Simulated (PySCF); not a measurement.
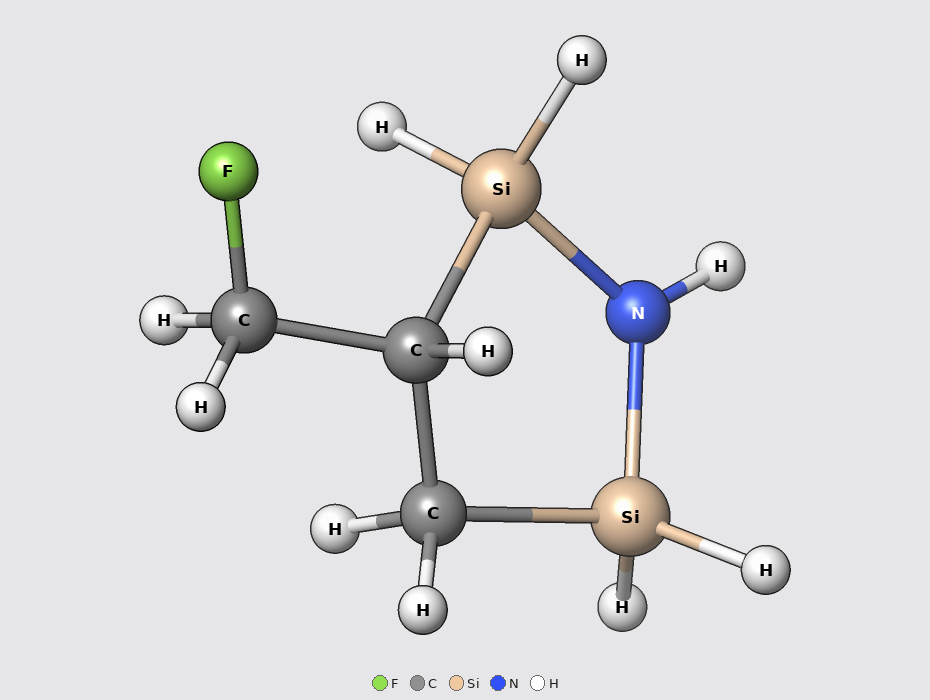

Rendered structure (ball-and-stick style). Every bond is drawn as one stick, whatever its order.

The computed structure is the end point of a GFN2-xTB optimisation. No frequency run is at hand to confirm it as a minimum.

Give the formula.

C₃H₁₀FNSi₂, 17 atoms: 3 carbon, 10 hydrogen, 1 fluorine, 1 nitrogen and 2 silicon.

Name some functional groups or characteristic bonds that it holds.

Among them: C–F bond, Si–H bond, Si–N bond.

More results for the same structure follow; atom numbers are the same in all pictures, views and colours differ.

**Geometry**

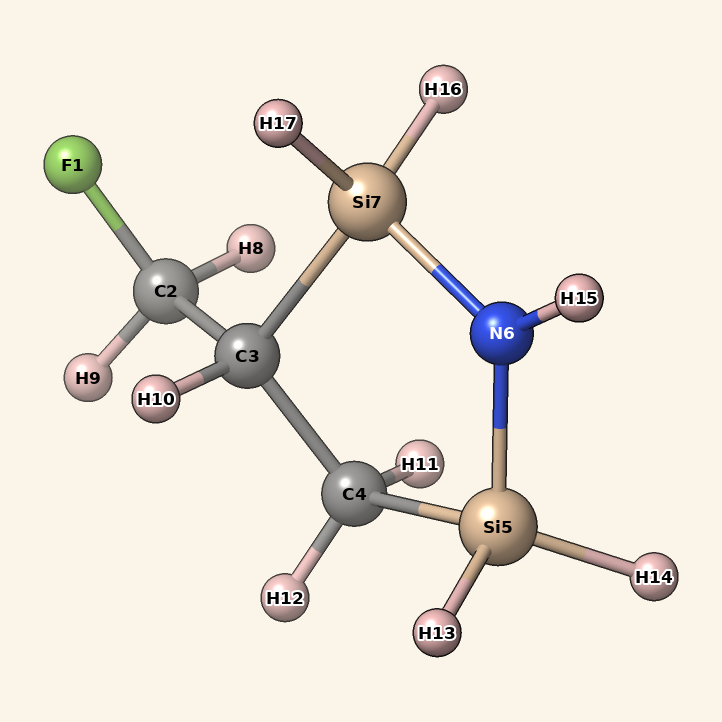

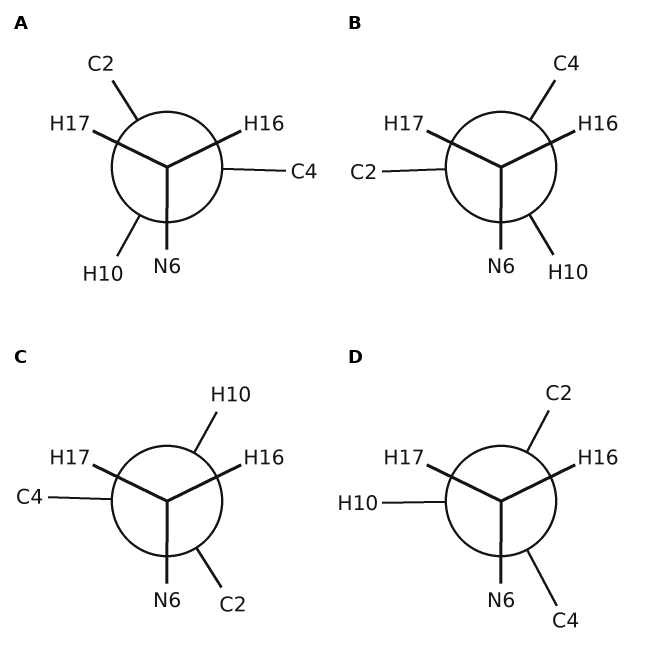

Atoms fade into the background with distance from the viewer. Bonds that would overlap in a projection are set slightly apart. No frequency run is at hand to confirm it as a minimum.

Which Newman projection shows the view along Si7–C3, with Si7 in front?

D. The torsion angle N6–Si7–C3–C2 is −152°, antiperiplanar (anti).

**Dipole moment**

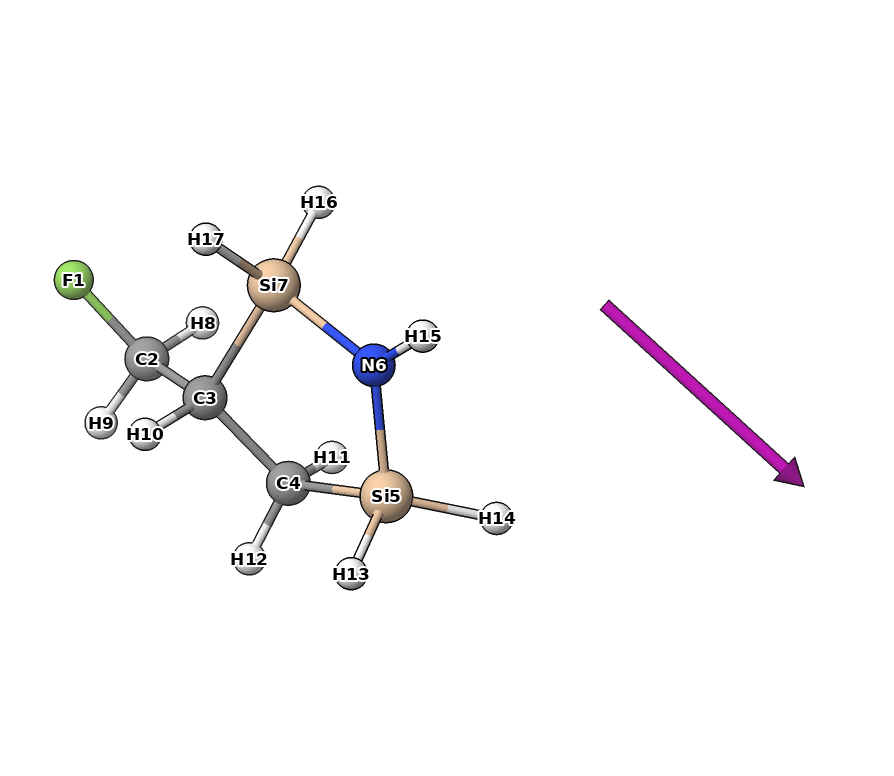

The arrow beside the molecule shows the direction of the dipole moment, from the negative to the positive end (its length means nothing). No frequency run is at hand to confirm it as a minimum. Properties computed with PBE0/def2-SVPD, gas phase (PySCF 2.14.0).

Estimate the dipole moment.

1.83 D; it points from the side of F1 to the side of H14 (the outermost atoms at the two ends).

**Quadrupole coupling**

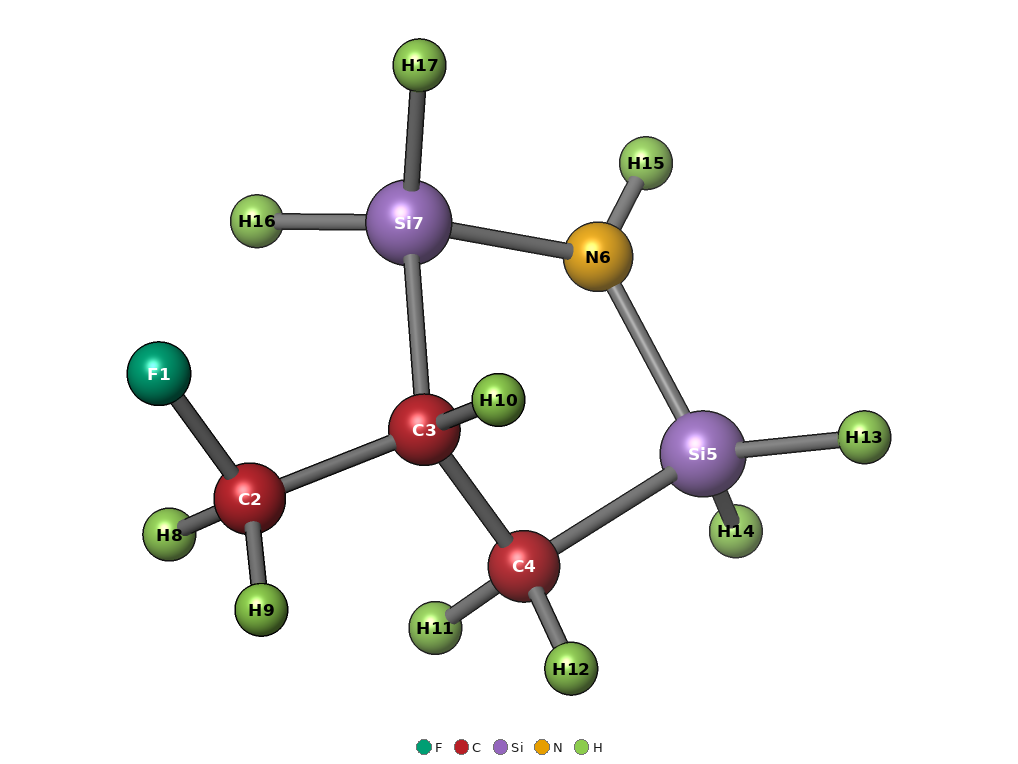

No frequency run is at hand to confirm it as a minimum. Electric field gradients from the ground-state density, PBE0/pcSseg-1 (PySCF 2.14.0), non-relativistic apart from any core potentials.

Give the largest field-gradient component, the quadrupole coupling constant and the asymmetry for 14N at N6 (Q = 20.44 mb).

```tsv
atom	V_zz (a.u.)	e²qQ/h (MHz)	η
N6	−0.764	−3.67	0.35
```

**NMR shielding**

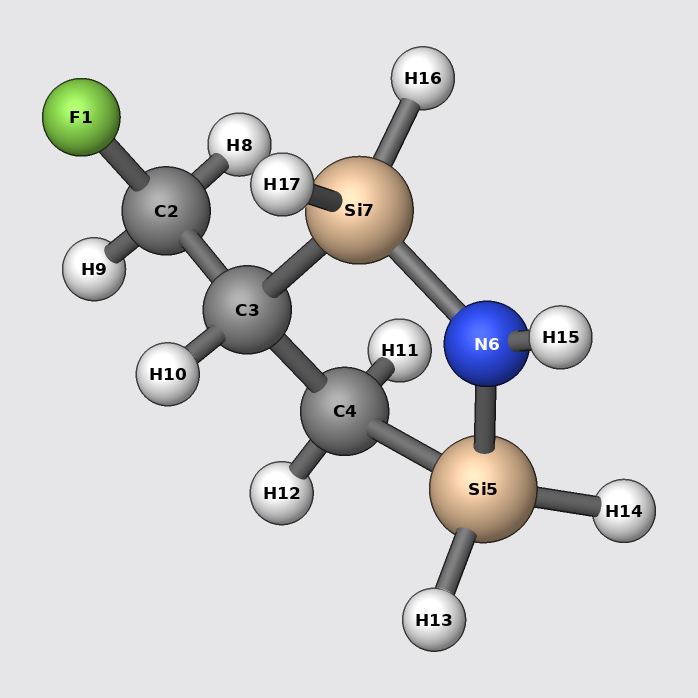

No frequency run is at hand to confirm it as a minimum. Level of theory: GIAO PBE0/pcSseg-1 NMR shielding, non-relativistic, gas phase (PySCF 2.14.0). Principal shieldings σ11 ≤ σ22 ≤ σ33, span Ω = σ33 − σ11, skew κ = 3(σiso − σ22)/Ω.

Which C atom has the most anisotropic shielding?

C2, with a span of 101 ppm.

Give the shielding tensors of the C atoms.

| atom | σ11 | σ22 | σ33 | σiso | Ω | κ |
| --- | --- | --- | --- | --- | --- | --- |
| C2 | 51.8 | 80.7 | 152.5 | 95.0 | 100.7 | 0.43 |
| C3 | 134.5 | 163.4 | 178.6 | 158.9 | 44.1 | −0.31 |
| C4 | 163.5 | 174.9 | 194.3 | 177.5 | 30.8 | 0.26 |

Shieldings and span in ppm.

The geometry is semi-empirical. Around Si such bond lengths and angles can be off by a tenth of an ångström or more and by several degrees, and values that hang on the shape move with them.

Wall times with 17 atoms in the input: PBE0/pcSseg-1 NMR shielding, 27 s; TDDFT PBE0/def2-SVPD, 36 s. They ran on one thread of Arm Neoverse V2. Each time covers all that its run computed. The hosts were shared with other jobs.
